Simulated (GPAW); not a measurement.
Run report: BN2H7, property calculation

- system: BN2H7
- method: BP86/dzp, dispersion D3(0), scalar-relativistic datasets (GPAW 26.7.0)

The geometry comes from this level: GFN2-xTB. Figures and captions count atoms from 1; the log counts them from 0 in places.

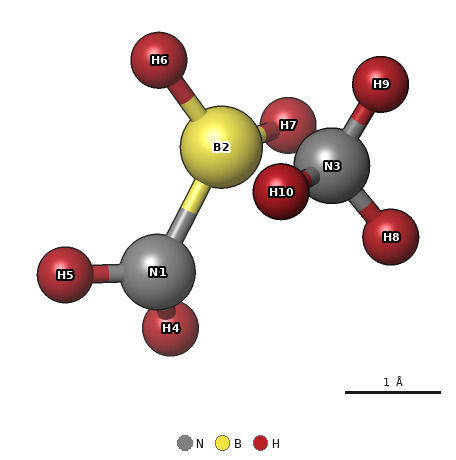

The structure as given in the input (ball-and-stick view, seen at a tilt; atoms are numbered from 1 in the order of the input). Sticks are drawn by distance; a stretched bond gets none, so the picture shows separate pieces. Bond lengths as drawn: B–H 1.19 Å, B–N 1.48 Å and H–N 1.01 Å.

**Key numbers**

```csv
quantity,value
outcome,converged
energy relative to the program's reference atoms,−47.3160 eV
dispersion energy,−0.004458 hartree
basis functions,74
largest force,1.529 eV/Å
HOMO,−4.58 eV
LUMO,0.86 eV
dipole moment,3.71 D
hardware,"1 thread of Arm Neoverse V2, 24 GiB of memory available, shared host"
wall time,20 s
peak memory,0.89 GiB
```

**Remarks**

Further notes kept with the run: datasets made with stock radii, not tested.

**Input file (run.py)**
```python
import numpy as np
from ase.calculators.mixing import SumCalculator
from ase.io import read
from ase.units import Debye
from dftd3.ase import DFTD3
from gpaw import GPAW, setup_paths
from gpaw.analyse.hirshfeld import HirshfeldPartitioning
from gpaw.atom.configurations import parameters
from gpaw.atom.generator import Generator

# Atomic positions
mol = read("molecule.sdf")
mol.center(vacuum=5.0)

# Generate the setups first
for symbol in ["B", "H", "N"]:
    Generator(symbol, xcname="GGA_X_B88+GGA_C_P86", scalarrel=True, nofiles=True, txt=None).run(**parameters[symbol])
setup_paths.insert(0, ".")

# Calculator
dft = GPAW(mode="lcao",
           maxiter=150,
           legacy_gpaw=True,
           basis="dzp",
           xc="GGA_X_B88+GGA_C_P86",
           h=0.18,
           txt="-")
mol.calc = SumCalculator([DFTD3(method="BP86", damping="d3zero"), dft])

energy = mol.get_potential_energy()
print(f"Energy                  {energy:.5f} eV")
forces = mol.get_forces()
print("Forces (eV/Ang)")
for symbol, f in zip(mol.symbols, forces):
    print(f'{symbol:2} {f[0]:9.4f} {f[1]:9.4f} {f[2]:9.4f}')
dipole = dft.get_dipole_moment(mol) / Debye
print(f"Dipole = {np.linalg.norm(dipole):.3f} D")
homo, lumo = dft.get_homo_lumo()
print(f"HOMO                    {homo:.3f} eV")
print(f"LUMO = {lumo:.3f} eV")
print(f"Gap: {lumo - homo:.3f} eV")
hirshfeld = HirshfeldPartitioning(dft)
charges = hirshfeld.get_charges()
volumes = hirshfeld.get_effective_volume_ratios()
for symbol, q, v in zip(mol.symbols, charges, volumes):
    print(f'{symbol:2} charge {q:7.3f}  volume ratio {v:6.3f}')
```

**File molecule.sdf**
```

     RDKit          3D

 10  9  0  0  0  0  0  0  0  0999 V2000
   -1.2126    0.3177   -0.5290 N   0  0  0  0  0  0  0  0  0  0  0  0
    0.2600    0.4204   -0.4861 B   0  0  0  0  0  0  0  0  0  0  0  0
    0.6598   -0.6368    0.8565 N   0  0  0  0  0  0  0  0  0  0  0  0
   -1.6266   -0.1283   -1.3305 H   0  0  0  0  0  0  0  0  0  0  0  0
   -1.7451    1.1407   -0.2991 H   0  0  0  0  0  0  0  0  0  0  0  0
    0.6949    1.4672   -0.1198 H   0  0  0  0  0  0  0  0  0  0  0  0
    0.8421   -0.0916   -1.3905 H   0  0  0  0  0  0  0  0  0  0  0  0
    0.3432   -1.5636    0.6041 H   0  0  0  0  0  0  0  0  0  0  0  0
    1.6537   -0.6293    1.0461 H   0  0  0  0  0  0  0  0  0  0  0  0
    0.1306   -0.2965    1.6482 H   0  0  0  0  0  0  0  0  0  0  0  0
  2  1  1  0
  3  2  1  0
  4  1  1  0
  5  1  1  0
  6  2  1  0
  7  2  1  0
  8  3  1  0
  9  3  1  0
 10  3  1  0
M  CHG  2   2  -1   3   1
M  END
$$$$
```

Launch command:
```bash
python run.py
```

**The program's output**
```
___ ___ ___ _ _ _
 |   |   |_  | | | |
 | | | | | . | | | |
 |__ |  _|___|_____|  26.7.0
 |___|_|

units:  Angstrom and eV
cores:  1
OpenMP: False

Versions:
  Python: 3.12.14
  ASE:    3.29.0
  Numpy:  2.5.5
  Scipy:  1.18.1
  Libxc:  7.0.0

        _gpaw.cpython-312-aarch64-linux-gnu.so

Input parameters:
  basis: dzp
  h: 0.18
  maxiter: 150
  mode: lcao
  xc: GGA_X_B88+GGA_C_P86

System changes: positions, numbers, cell, pbc, initial_charges, initial_magmoms

Initialize ...

species:
  N:
    name:    Nitrogen
    Z:       7.0
    valence: 5
    core:    2
    charge:  0.0  # [|e|]
    file:    N.GGA_X_B88+GGA_C_P86
    compensation charges:
      type: gauss
      rc: 0.18  # [Å]
      lmax: 2
    cutoffs:
      filter: 1.11  # [Å]
      core: 0.96  # [Å]
    projectors
    | kind |    occ | energy [eV] | rcut [Å] |
    |------|--------|-------------|----------|
    |   2s |  2.000 |     -18.684 |    0.603 |
    |   2p |  3.000 |      -7.185 |    0.529 |
    |    s |        |       8.528 |    0.603 |
    |    p |        |      20.026 |    0.529 |
    |    d |        |       0.000 |    0.577 |

    LCAO basis set for N:
      Name: dzp
      File: N.dzp.basis.gz
      Number of radial functions: 5
      Number of spherical harmonics: 13
        l=0, rc=4.8594 Bohr: 2s-sz confined orbital
        l=1, rc=6.0625 Bohr: 2p-sz confined orbital
        l=0, rc=2.6094 Bohr: 2s-dz split-valence wave
        l=1, rc=3.2656 Bohr: 2p-dz split-valence wave
        l=2, rc=6.0625 Bohr: d-type Gaussian polarization
      Number of RI-basis functions 0

  B:
    name:    Boron
    Z:       5.0
    valence: 3
    core:    2
    charge:  0.0  # [|e|]
    file:    B.GGA_X_B88+GGA_C_P86
    compensation charges:
      type: gauss
      rc: 0.20  # [Å]
      lmax: 2
    cutoffs:
      filter: 1.14  # [Å]
      core: 1.38  # [Å]
    projectors
    | kind |    occ | energy [eV] | rcut [Å] |
    |------|--------|-------------|----------|
    |   2s |  2.000 |      -9.547 |    0.635 |
    |   2p |  1.000 |      -3.692 |    0.635 |
    |    s |        |      17.664 |    0.635 |
    |    p |        |      23.519 |    0.635 |
    |    d |        |       0.000 |    0.635 |

    LCAO basis set for B:
      Name: dzp
      File: B.dzp.basis.gz
      Number of radial functions: 5
      Number of spherical harmonics: 13
        l=0, rc=6.6719 Bohr: 2s-sz confined orbital
        l=1, rc=8.2188 Bohr: 2p-sz confined orbital
        l=0, rc=3.7500 Bohr: 2s-dz split-valence wave
        l=1, rc=4.6094 Bohr: 2p-dz split-valence wave
        l=2, rc=8.2188 Bohr: d-type Gaussian polarization
      Number of RI-basis functions 0

  H:
    name:    Hydrogen
    Z:       1.0
    valence: 1
    core:    0
    charge:  0.0  # [|e|]
    file:    H.GGA_X_B88+GGA_C_P86
    compensation charges:
      type: gauss
      rc: 0.15  # [Å]
      lmax: 2
    cutoffs:
      filter: 0.85  # [Å]
      core: 0.53  # [Å]
    projectors
    | kind |    occ | energy [eV] | rcut [Å] |
    |------|--------|-------------|----------|
    |   1s |  1.000 |      -6.636 |    0.476 |
    |    s |        |      20.576 |    0.476 |
    |    p |        |       0.000 |    0.476 |

    LCAO basis set for H:
      Name: dzp
      File: H.dzp.basis.gz
      Number of radial functions: 3
      Number of spherical harmonics: 5
        l=0, rc=6.4219 Bohr: 1s-sz confined orbital
        l=0, rc=3.6094 Bohr: 1s-dz split-valence wave
        l=1, rc=6.4219 Bohr: p-type Gaussian polarization
      Number of RI-basis functions 0

Reference energy: -3726.159344  # eV

Spin-paired calculation

Convergence criteria:
 Maximum [total energy] change in last 3 cyles: 0.0005 eV / valence electron
 Maximum integral of absolute [dens]ity change: 0.0001 electrons / valence electron
 Maximum integral of absolute [eigenst]ate change: 4e-08 eV^2 / valence electron
 Maximum number of scf [iter]ations: 150
 (Square brackets indicate name in SCF output, whereas a 'c' in
 the SCF output indicates the quantity has converged.)

Symmetries present (total): 1

  ( 1  0  0)
  ( 0  1  0)
  ( 0  0  1)

1 k-point (Gamma)
1 k-point in the irreducible part of the Brillouin zone
       k-points in crystal coordinates                weights
   0:     0.00000000    0.00000000    0.00000000          1/1

Wave functions: LCAO
  Diagonalizer: Serial LAPACK
  Atomic Correction: dense with blas
  Data-type: float

Occupation numbers: # Zero width

Eigensolver
   LCAO using direct dense diagonalizer

Densities:
  Coarse grid: 76*72*72 grid
  Fine grid: 152*144*144 grid
  Total Charge: 0.000000

Density mixing:
  Method: separate
  Backend: msr1
  Linear mixing parameter: 0.05
  old densities: 10
  Width of damping distribution: 1.1
  Damping of long wavelength oscillations: 1  # (no daming)

Hamiltonian:
  XC and Coulomb potentials evaluated on a 152*144*144 grid
  Using the GGA_X_B88+GGA_C_P86 Exchange-Correlation functional
  Interpolation: tri-quintic (5. degree polynomial)
  Poisson solver: FastPoissonSolver using
    Stencil: 6*3+1=19 point O(h^6) finite-difference Laplacian
    FFT axes: []
    FST axes: [np.int64(1), np.int64(2), np.int64(0)]

XC parameters: GGA_X_B88+GGA_C_P86 with 2 nearest neighbor stencil

Memory estimate:
  Process memory now: 449.98 MiB
  Calculator: 203.08 MiB
    Density: 138.79 MiB
      Arrays: 76.44 MiB
      Localized functions: 4.65 MiB
      Mixer: 57.69 MiB
    Hamiltonian: 50.38 MiB
      Arrays: 50.00 MiB
      XC: 0.00 MiB
      Poisson: 0.00 MiB
      vbar: 0.37 MiB
    Wavefunctions: 13.92 MiB
      C [qnM]: 0.01 MiB
      S, T [2 x qmm]: 0.08 MiB
      P [aqMi]: 0.01 MiB
      BasisFunctions: 13.83 MiB
      Eigensolver: 0.00 MiB

Total number of cores used: 1

Number of atoms: 10
Number of atomic orbitals: 74
Number of bands in calculation: 16
Number of valence electrons: 20
Bands to converge: occupied

... initialized

Initializing position-dependent things.

Density initialized from atomic densities
         .--------------------------------.
        /|                                |
       / |                                |
      /  |                                |
     /   |                                |
    /    |                                |
   /     |                                |
  /      |                                |
 *       |                                |
 |       |                                |
 |       |            H                   |
 |       |             NHH                |
 |       |        H   HB                  |
 |       |         N                      |
 |       |        H     H                 |
 |       |                                |
 |       .--------------------------------.
 |      /                                /
 |     /                                /
 |    /                                /
 |   /                                /
 |  /                                /
 | /                                /
 |/                                /
 *--------------------------------*

Atomic positions and initial magnetic moments

Positions:
   0 N      5.532500    6.881300    5.861500    ( 0.0000,  0.0000,  0.0000)
   1 B      7.005100    6.984000    5.904400    ( 0.0000,  0.0000,  0.0000)
   2 N      7.404900    5.926800    7.247000    ( 0.0000,  0.0000,  0.0000)
   3 H      5.118500    6.435300    5.060000    ( 0.0000,  0.0000,  0.0000)
   4 H      5.000000    7.704300    6.091400    ( 0.0000,  0.0000,  0.0000)
   5 H      7.440000    8.030800    6.270700    ( 0.0000,  0.0000,  0.0000)
   6 H      7.587200    6.472000    5.000000    ( 0.0000,  0.0000,  0.0000)
   7 H      7.088300    5.000000    6.994600    ( 0.0000,  0.0000,  0.0000)
   8 H      8.398800    5.934300    7.436600    ( 0.0000,  0.0000,  0.0000)
   9 H      6.875700    6.267100    8.038700    ( 0.0000,  0.0000,  0.0000)

Unit cell:
           periodic     x           y           z      points  spacing
  1. axis:    no    13.398800    0.000000    0.000000    76     0.1763
  2. axis:    no     0.000000   13.030800    0.000000    72     0.1810
  3. axis:    no     0.000000    0.000000   13.038700    72     0.1811

  Lengths:  13.398800  13.030800  13.038700
  Angles:   90.000000  90.000000  90.000000

Effective grid spacing dv^(1/3) = 0.1794

iter:   1 00:00:03   -51.236690        c
iter:   2 00:00:05   -50.458269        c -0.65
iter:   3 00:00:06   -47.273904        c -0.69
iter:   4 00:00:07   -47.196505        c -1.23
iter:   5 00:00:08   -47.196503        c -1.68
iter:   6 00:00:09   -47.194771c       c -2.29
iter:   7 00:00:10   -47.194703c       c -2.84
iter:   8 00:00:11   -47.194699c       c -3.40
iter:   9 00:00:12   -47.194697c       c -3.76
iter:  10 00:00:14   -47.194697c       c -4.48c

Converged after 10 iterations.

Dipole moment: (0.082511, -0.481291, 0.598381) |e|*Ang

Energy contributions relative to reference atoms: (reference = -3726.159344)

Kinetic:        +43.206349
Potential:      -46.553830
External:        +0.000000
XC:             -44.338976
Entropy (-ST):   +0.000000
Local:           +0.491760
SIC:             +0.000000
--------------------------
Free energy:    -47.194697
Extrapolated:   -47.194697

 Band  Eigenvalues  Occupancy
    0    -23.12928    2.00000
    1    -19.80591    2.00000
    2    -13.25449    2.00000
    3    -13.18538    2.00000
    4    -12.01550    2.00000
    5    -10.75229    2.00000
    6     -8.66029    2.00000
    7     -7.94511    2.00000
    8     -6.32774    2.00000
    9     -4.58293    2.00000
   10      0.85909    0.00000
   11      2.60561    0.00000
   12      2.92077    0.00000
   13      2.94286    0.00000
   14      3.90294    0.00000
   15      4.08701    0.00000

Fermi level: -1.86192

Gap: 5.442 eV
Transition (v -> c):
  (s=0, k=0, n=9, [0.00, 0.00, 0.00]) -> (s=0, k=0, n=10, [0.00, 0.00, 0.00])
No difference between direct/indirect transitions
Energy                  -47.31601 eV

Forces in eV/Ang:
  0 N     0.14340   -0.30003    0.35735
  1 B    -0.56967   -0.67229    0.75401
  2 N     0.06140    1.03181   -1.16250
  3 H    -0.42352   -0.43884   -0.84212
  4 H    -0.53094    0.83795    0.20058
  5 H     0.47050    0.93198    0.32548
  6 H     0.59633   -0.43721   -0.80454
  7 H    -0.29402   -0.94857   -0.09416
  8 H     0.99563   -0.13853    0.37114
  9 H    -0.48142    0.20754    0.85822

Forces (eV/Ang)
N     0.1138   -0.2986    0.3507
B    -0.5658   -0.6559    0.7344
N     0.0615    1.0151   -1.1420
H    -0.4173   -0.4431   -0.8338
H    -0.5247    0.8315    0.2070
H     0.4789    0.9474    0.3291
H     0.6070   -0.4424   -0.8181
H    -0.2983   -0.9518   -0.0962
H     0.9976   -0.1379    0.3704
H    -0.4850    0.2095    0.8618
Dipole = 3.710 D
HOMO                    -4.583 eV
LUMO = 0.859 eV
Gap: 5.442 eV
N  charge  -0.267  volume ratio  0.948
B  charge  -0.021  volume ratio  0.879
N  charge  -0.063  volume ratio  0.847
H  charge   0.078  volume ratio  0.703
H  charge   0.078  volume ratio  0.703
H  charge  -0.113  volume ratio  0.830
H  charge  -0.113  volume ratio  0.830
H  charge   0.140  volume ratio  0.631
H  charge   0.142  volume ratio  0.604
H  charge   0.139  volume ratio  0.637
```

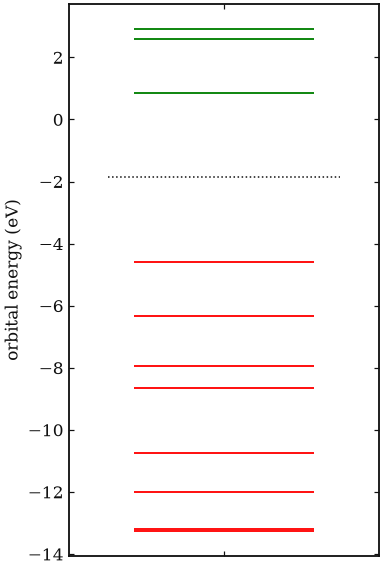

Orbital energies near the frontier; the dotted line parts filled from empty levels, and levels within 0.02 eV of each other stand side by side. Highest filled −4.58 eV, lowest empty 0.86 eV, 5.44 eV apart.

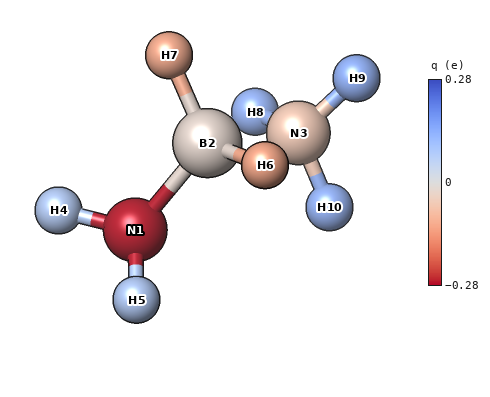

Hirshfeld charges, as the colour of each atom (ball-and-stick view, seen at a tilt; atoms are numbered from 1 in the order of the input). By element: N −0.27 to −0.06, B −0.02 and H −0.11 to +0.14 e.
